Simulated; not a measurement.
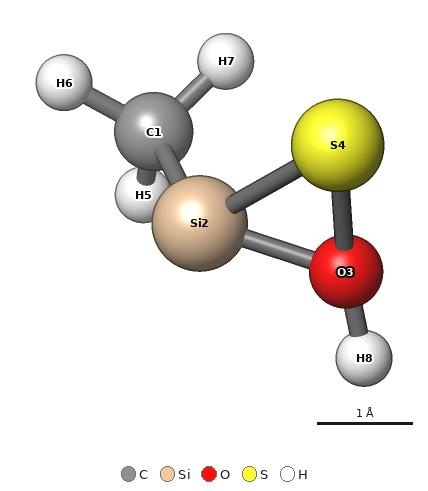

Figure 1. The structure as given in the input (ball-and-stick view, seen at a tilt; atoms are numbered from 1 in the order of the input).

## Geometry relaxation, with input and output: CH4OSSi

CH4OSSi, computed with RKS BHLYP-D4/def2-SVPD.

It belongs to a series of runs on one base structure; here: end point B relaxed. Figures and captions count atoms from 1; the log counts them from 0 in places.

## The input
```yaml
crystal:
  periodic: [false, false, false]
  atoms:
    - { symbol: C, position_ang: [-0.14243, 1.1033, 0.18963] }
    - { symbol: Si, position_ang: [0.38081, -0.64575, -0.2687] }
    - { symbol: O, position_ang: [0.0738, -1.83229, 0.80195] }
    - { symbol: S, position_ang: [-1.11423, -2.13453, -0.49275] }
    - { symbol: H, position_ang: [0.54263, 1.53117, 0.91658] }
    - { symbol: H, position_ang: [-0.14695, 1.75145, -0.68079] }
    - { symbol: H, position_ang: [-1.1393, 1.11046, 0.62515] }
    - { symbol: H, position_ang: [0.80159, -2.04577, 1.43823] }
basis:
  gaussian: { orbitals: def2-SVPD }
hamiltonian:
  xc: { name: BHLYP }
  dispersion: d4
relax:
  f_tol: 0.02
  max_steps: 50
```

Launch command:
```bash
dft run input.yaml --threads 2 --pin off --max-ram 3072MiB --backend cpu --events-out ev --progress --plain --runs-dir out
```

## Log
```
The last accepted step is kept in [file] (removed where the run ends without a failure and the disk answers)
Engine: dft, x86_64-unknown-linux-gnu
Functional definition: BHLYP
  parameter a = 0.5
  exchange = (1 - a)*b88_x + a*exact_x
  correlation = lyp_c
1277 factors; integrals over basis functions are off by at most 3.8e-4 eV
mean field evaluation 1: about -21844.1297 eV, gradient 4.8e1 eV
mean field evaluation 2: about -21844.1286 eV, gradient 4.9e1 eV
mean field evaluation 4: about -21849.0093 eV, gradient 2.3e0 eV
mean field evaluation 8: about -21849.0473 eV, gradient 2.3e-1 eV
mean field evaluation 16: about -21849.0491 eV, gradient 8.2e-4 eV
mean field -21849.04911885 eV, -802.9377453004 hartree, gradient 5.7e-5 eV, S^2 0.000000; 0 other end points of the search recorded, 0 dependent functions left out
the calculation of the forces begins
reference -21849.04929954 eV, -802.9377519405 hartree; 24, 24 occupied and 102, 102 virtual orbitals, 1277 factors
relax step   1: F+E_penalty+E_count = -21849.29556125 eV  Δ(F+E_penalty+E_count) = +0.000e0 eV  max|allowed force component| = 5.381e0 eV/Å  Δτ_max = 0.0000 Å  (32 SCF iters, accepted)
these checks for a lower state are left out or cut short: starts, cluster_reference, orbital_swaps, neighbouring_geometries, increment
1277 factors; integrals over basis functions are off by at most 3.6e-4 eV
mean field -21850.05862524 eV, -802.9748439758 hartree, gradient 2.6e-5 eV, S^2 0.000000; 0 other end points of the search recorded, 0 dependent functions left out
the calculation of the forces begins
reference -21850.05880744 eV, -802.9748506717 hartree; 24, 24 occupied and 102, 102 virtual orbitals, 1277 factors
relax step   2: F+E_penalty+E_count = -21850.30808976 eV  Δ(F+E_penalty+E_count) = -1.013e0 eV  max|allowed force component| = 3.369e0 eV/Å  Δτ_max = 0.1932 Å  (40 SCF iters, accepted)
these checks for a lower state are left out or cut short: starts, cluster_reference, orbital_swaps, neighbouring_geometries, increment
1277 factors; integrals over basis functions are off by at most 3.1e-4 eV
mean field evaluation 32: about -21850.7352 eV, gradient 3.5e-2 eV
mean field -21850.74931595 eV, -803.0002263914 hartree, gradient 1.8e-5 eV, S^2 0.000000; 0 other end points of the search recorded, 0 dependent functions left out
the calculation of the forces begins
reference -21850.74949819 eV, -803.0002330884 hartree; 24, 24 occupied and 102, 102 virtual orbitals, 1277 factors
relax step   3: F+E_penalty+E_count = -21851.00049923 eV  Δ(F+E_penalty+E_count) = -6.924e-1 eV  max|allowed force component| = 1.671e0 eV/Å  Δτ_max = 0.1910 Å  (40 SCF iters, accepted)
these checks for a lower state are left out or cut short: starts, cluster_reference, orbital_swaps, neighbouring_geometries, increment
1277 factors; integrals over basis functions are off by at most 3.2e-4 eV
mean field -21850.90856444 eV, -803.0060786654 hartree, gradient 1.5e-5 eV, S^2 0.000000; 0 other end points of the search recorded, 0 dependent functions left out
the calculation of the forces begins
reference -21850.90874487 eV, -803.0060852960 hartree; 24, 24 occupied and 102, 102 virtual orbitals, 1277 factors
relax step   4: F+E_penalty+E_count = -21851.16223352 eV  Δ(F+E_penalty+E_count) = -1.617e-1 eV  max|allowed force component| = 8.476e-1 eV/Å  Δτ_max = 0.1860 Å  (34 SCF iters, accepted)
these checks for a lower state are left out or cut short: starts, cluster_reference, orbital_swaps, neighbouring_geometries, increment
1277 factors; integrals over basis functions are off by at most 3.3e-4 eV
mean field -21851.01837036 eV, -803.0101139585 hartree, gradient 2.3e-5 eV, S^2 0.000000; 0 other end points of the search recorded, 0 dependent functions left out
the calculation of the forces begins
reference -21851.01855158 eV, -803.0101206183 hartree; 24, 24 occupied and 102, 102 virtual orbitals, 1277 factors
relax step   5: F+E_penalty+E_count = -21851.27017578 eV  Δ(F+E_penalty+E_count) = -1.079e-1 eV  max|allowed force component| = 9.306e-1 eV/Å  Δτ_max = 0.1249 Å  (33 SCF iters, accepted)
these checks for a lower state are left out or cut short: starts, cluster_reference, orbital_swaps, neighbouring_geometries, increment
1277 factors; integrals over basis functions are off by at most 3.9e-4 eV
mean field -21851.04794657 eV, -803.0112008643 hartree, gradient 1.8e-5 eV, S^2 0.000000; 0 other end points of the search recorded, 0 dependent functions left out
the calculation of the forces begins
reference -21851.04812791 eV, -803.0112075284 hartree; 24, 24 occupied and 102, 102 virtual orbitals, 1277 factors
relax step   6: F+E_penalty+E_count = -21851.30179278 eV  Δ(F+E_penalty+E_count) = -3.162e-2 eV  max|allowed force component| = 2.289e-1 eV/Å  Δτ_max = 0.2000 Å  (33 SCF iters, accepted)
these checks for a lower state are left out or cut short: starts, cluster_reference, orbital_swaps, neighbouring_geometries, increment
1277 factors; integrals over basis functions are off by at most 3.8e-4 eV
mean field evaluation 64: about -21851.0567 eV, gradient 1.6e-5 eV
mean field -21851.05665954 eV, -803.0115210600 hartree, gradient 1.6e-5 eV, S^2 0.000000; 0 other end points of the search recorded, 0 dependent functions left out
the calculation of the forces begins
reference -21851.05684015 eV, -803.0115276970 hartree; 24, 24 occupied and 102, 102 virtual orbitals, 1277 factors
relax step   7: F+E_penalty+E_count = -21851.30988386 eV  Δ(F+E_penalty+E_count) = -8.091e-3 eV  max|allowed force component| = 2.613e-1 eV/Å  Δτ_max = 0.0877 Å  (32 SCF iters, accepted)
these checks for a lower state are left out or cut short: starts, cluster_reference, orbital_swaps, neighbouring_geometries, increment
1277 factors; integrals over basis functions are off by at most 3.8e-4 eV
mean field -21851.06424378 eV, -803.0117997757 hartree, gradient 2.5e-5 eV, S^2 0.000000; 0 other end points of the search recorded, 0 dependent functions left out
the calculation of the forces begins
reference -21851.06442442 eV, -803.0118064140 hartree; 24, 24 occupied and 102, 102 virtual orbitals, 1277 factors
relax step   8: F+E_penalty+E_count = -21851.31796827 eV  Δ(F+E_penalty+E_count) = -8.084e-3 eV  max|allowed force component| = 2.215e-2 eV/Å  Δτ_max = 0.0423 Å  (34 SCF iters, accepted)
these checks for a lower state are left out or cut short: starts, cluster_reference, orbital_swaps, neighbouring_geometries, increment
1277 factors; integrals over basis functions are off by at most 3.8e-4 eV
mean field -21851.06457209 eV, -803.0118118407 hartree, gradient 1.7e-5 eV, S^2 0.000000; 0 other end points of the search recorded, 0 dependent functions left out
the calculation of the forces begins
reference -21851.06475281 eV, -803.0118184820 hartree; 24, 24 occupied and 102, 102 virtual orbitals, 1277 factors
relax step   9: F+E_penalty+E_count = -21851.31831749 eV  Δ(F+E_penalty+E_count) = -3.492e-4 eV  max|allowed force component| = 1.492e-2 eV/Å  Δτ_max = 0.0240 Å  (34 SCF iters, accepted)
1277 factors; integrals over basis functions are off by at most 3.8e-4 eV
mean field evaluation 96: about -21851.0646 eV, gradient 1.3e-4 eV
```

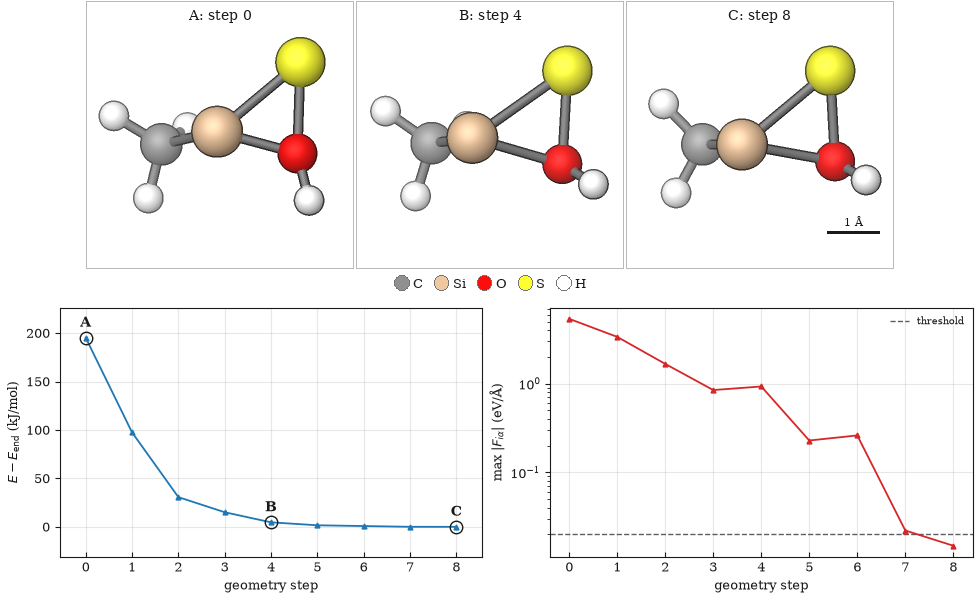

Figure 2. Frames of the relaxation (ball-and-stick view, seen at a tilt) above the curves, on which the letters mark them (the first geometry is step 0 here and step 1 in the log).

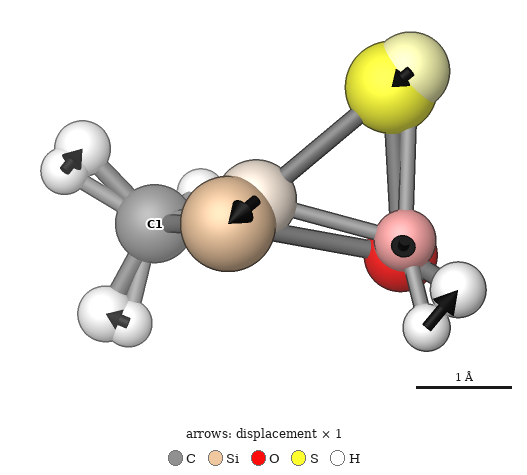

Figure 3. Start (faint) and end (solid) with the displacements as black arrows, at true length (ball-and-stick view, seen at a tilt). The two geometries are laid on each other by the best rigid fit. The largest move after the best rigid fit is that of H8, 0.52 Å. By element the largest moves are H 0.52 Å, Si 0.46 Å, O 0.35 Å, S 0.27 Å, C 0.05 Å. Among the contacts that change: Si2–O3 1.627 → 1.970 Å, Si2–S4 2.122 → 2.284 Å, O3–H8 0.990 → 0.958 Å, C1–Si2 1.882 → 1.896 Å. Among the angles that change: S4–O3–H8 156.9° → 108.4°, C1–Si2–O3 117.7° → 93.4°, C1–Si2–S4 118.8° → 97.7°. Over 8 geometry steps the energy falls by 195.2 kJ/mol. The largest force component goes from 5.4 to 0.015 eV/Å. (Atoms are counted from 1 in the order of the input.)

```
mean field -21851.06457209 eV, -803.0118118407 hartree, gradient 1.7e-5 eV, S^2 0.000000; 1 other end points of the search recorded, 0 dependent functions left out
the calculation of the forces begins
reference -21851.06475281 eV, -803.0118184820 hartree; 24, 24 occupied and 102, 102 virtual orbitals, 1277 factors
Total energy: -21851.31849821 eV, -803.0211434535 hartree
Atom 0 at    -0.120183     1.064753     0.177781 Å, force     0.003851     0.011224     0.014917 eV/Å
Atom 1 at     0.812927    -0.500464    -0.346155 Å, force    -0.013784    -0.004975    -0.008508 eV/Å
Atom 2 at    -0.022508    -1.606926     1.053204 Å, force     0.001209     0.004223     0.001901 eV/Å
Atom 3 at    -0.980938    -1.912338    -0.424296 Å, force     0.005001    -0.000572    -0.007254 eV/Å
Atom 4 at     0.545156     1.726571     0.742374 Å, force     0.002434     0.008152    -0.001645 eV/Å
Atom 5 at    -0.432136     1.613522    -0.718638 Å, force     0.000174    -0.010434     0.003888 eV/Å
Atom 6 at    -1.009629     0.856665     0.776455 Å, force    -0.000979     0.001626    -0.009455 eV/Å
Atom 7 at     0.463230    -2.403742     1.268574 Å, force     0.002094    -0.009244     0.006156 eV/Å
Dipole moment:     0.134718    -0.024659     0.191691 e Å
```

## Trajectory as extended XYZ (Å, eV, eV/Å), 9 frames, from step=1 to step=9
```
8
Properties=species:S:1:pos:R:3:forces:R:3 step=1 energy=-21849.29556
C    -0.1424    1.1033    0.1896   -1.1848  -0.5373   0.6818
Si    0.3808   -0.6458   -0.2687    3.9151   4.4635  -4.2436
O     0.0738   -1.8323    0.8020    0.7894  -1.1975   5.3812
S    -1.1142   -2.1345   -0.4928   -2.3627  -1.8967  -0.8408
H     0.5426    1.5312    0.9166    0.2945  -0.0080   0.1341
H    -0.1469    1.7514   -0.6808    0.0957  -0.0102  -0.3236
H    -1.1393    1.1105    0.6251   -0.3233   0.3200   0.1780
H     0.8016   -2.0458    1.4382   -1.2239  -1.1338  -0.9671
8
Properties=species:S:1:pos:R:3:forces:R:3 step=2 energy=-21850.30809
C    -0.1750    1.0674    0.1920   -0.3105  -0.4602   0.2733
Si    0.5619   -0.6123   -0.3272    1.7207   2.5493  -2.5057
O     0.0807   -1.7525    0.8378    0.3387  -0.4237   3.3687
S    -1.1560   -2.0359   -0.4529   -0.5225  -1.0248   0.0177
H     0.5253    1.5120    0.9043    0.0873   0.1108   0.0477
H    -0.1763    1.7052   -0.6934    0.0164   0.0912  -0.0947
H    -1.1748    1.0832    0.6376    0.0336  -0.0660  -0.0260
H     0.7702   -2.1292    1.4311   -1.3637  -0.7766  -1.0809
8
Properties=species:S:1:pos:R:3:forces:R:3 step=3 energy=-21851.00050
C    -0.1722    1.0383    0.1862    0.4432  -0.0132  -0.3963
Si    0.7125   -0.5644   -0.4344   -0.6023   0.7045  -0.1227
O     0.0453   -1.6065    0.9319    1.0347  -0.8646   1.5472
S    -1.1416   -2.0205   -0.3943    0.7633  -0.0878   0.3671
H     0.5195    1.5255    0.8920   -0.0928  -0.0546  -0.0480
H    -0.2199    1.7099   -0.6834   -0.0988   0.0377   0.1281
H    -1.1665    0.9921    0.6485    0.2240  -0.2860  -0.1348
H     0.6788   -2.2364    1.3829   -1.6713   0.5640  -1.3405
8
Properties=species:S:1:pos:R:3:forces:R:3 step=4 energy=-21851.16223
C    -0.1437    1.0488    0.1587   -0.0362  -0.2930   0.0619
Si    0.7355   -0.5439   -0.4381   -0.3173   0.2600  -0.1136
O     0.0753   -1.5864    0.9936   -0.3163   0.4795   0.1655
S    -1.1631   -1.9100   -0.3258    0.8476  -0.2195   0.4618
H     0.4936    1.5479    0.9047   -0.1811  -0.0698  -0.0331
H    -0.2375    1.7454   -0.6841   -0.1270  -0.0550   0.0774
H    -1.1416    0.8199    0.5827    0.5411   0.3041  -0.1566
H     0.6374   -2.2837    1.3377   -0.4108  -0.4062  -0.4634
8
Properties=species:S:1:pos:R:3:forces:R:3 step=5 energy=-21851.27018
C    -0.1323    1.0739    0.1518   -0.2811  -0.2253   0.0900
Si    0.7335   -0.5254   -0.4369   -0.2107   0.0211   0.0670
O     0.0605   -1.5772    1.0482    0.1947  -0.9306  -0.0194
S    -1.0871   -1.9840   -0.3166    0.5752   0.3069   0.3834
H     0.4992    1.5982    0.8828   -0.0243  -0.0791  -0.0928
H    -0.2762    1.7561   -0.6967    0.0135  -0.0823   0.0656
H    -1.1147    0.8739    0.6107    0.3190   0.1110  -0.1241
H     0.5730   -2.3774    1.2860   -0.5863   0.8782  -0.3696
8
Properties=species:S:1:pos:R:3:forces:R:3 step=6 energy=-21851.30179
C    -0.1294    1.0710    0.1652    0.2080  -0.0369   0.1138
Si    0.8319   -0.4996   -0.3251   -0.2289   0.0457  -0.1516
O     0.0075   -1.6042    1.0595   -0.1400   0.0546   0.1066
S    -0.9962   -1.8992   -0.3854   -0.0085   0.0512  -0.2217
H     0.5353    1.7162    0.7564   -0.0986   0.0311  -0.1051
H    -0.4260    1.6295   -0.7358    0.0601  -0.1127   0.1619
H    -1.0218    0.8532    0.7576    0.0002   0.0266  -0.0694
H     0.4546   -2.4288    1.2368    0.2076  -0.0597   0.1656
8
Properties=species:S:1:pos:R:3:forces:R:3 step=7 energy=-21851.30988
C    -0.1182    1.0627    0.1767   -0.0890  -0.0078  -0.0950
Si    0.7825   -0.5079   -0.3971   -0.0360   0.0057   0.1957
O    -0.0311   -1.5959    1.0618    0.0302   0.0769  -0.2613
S    -0.9882   -1.9499   -0.4128    0.0751   0.1001   0.1562
H     0.5450    1.6914    0.7824    0.0107  -0.0595  -0.0366
H    -0.3977    1.6516   -0.7055    0.0008   0.0103   0.0192
H    -1.0280    0.8523    0.7440    0.0208   0.0065  -0.0036
H     0.4916   -2.3662    1.2798   -0.0126  -0.1321   0.0254
8
Properties=species:S:1:pos:R:3:forces:R:3 step=8 energy=-21851.31797
C    -0.1215    1.0638    0.1749    0.0126  -0.0076  -0.0026
Si    0.8027   -0.5034   -0.3602    0.0137   0.0194  -0.0001
O    -0.0182   -1.6006    1.0549    0.0107  -0.0042  -0.0004
S    -0.9862   -1.9188   -0.4129   -0.0221  -0.0031  -0.0132
H     0.5433    1.7093    0.7588    0.0032   0.0081  -0.0069
H    -0.4181    1.6300   -0.7156   -0.0004  -0.0053   0.0018
H    -1.0186    0.8520    0.7595   -0.0215   0.0091   0.0067
H     0.4725   -2.3943    1.2698    0.0038  -0.0164   0.0148
8
Properties=species:S:1:pos:R:3:forces:R:3 step=9 energy=-21851.31832
C    -0.1202    1.0648    0.1778    0.0039   0.0112   0.0149
Si    0.8129   -0.5005   -0.3462   -0.0138  -0.0050  -0.0085
O    -0.0225   -1.6069    1.0532    0.0012   0.0042   0.0019
S    -0.9809   -1.9123   -0.4243    0.0050  -0.0006  -0.0073
H     0.5452    1.7266    0.7424    0.0024   0.0082  -0.0016
H    -0.4321    1.6135   -0.7186    0.0002  -0.0104   0.0039
H    -1.0096    0.8567    0.7765   -0.0010   0.0016  -0.0095
H     0.4632   -2.4037    1.2686    0.0021  -0.0092   0.0062
```

## Summary

```csv
quantity,value
outcome,converged
total energy,−21851.3185 eV
mean-field energy,−21851.0648 eV
largest force (length of the vector) at the end,0.019 eV/Å
hardware,"2 threads of AMD EPYC (Zen 5), 24 GiB of memory available, shared host"
wall time,14 s (CPU time 27 s)
peak memory,0.31 GiB
```
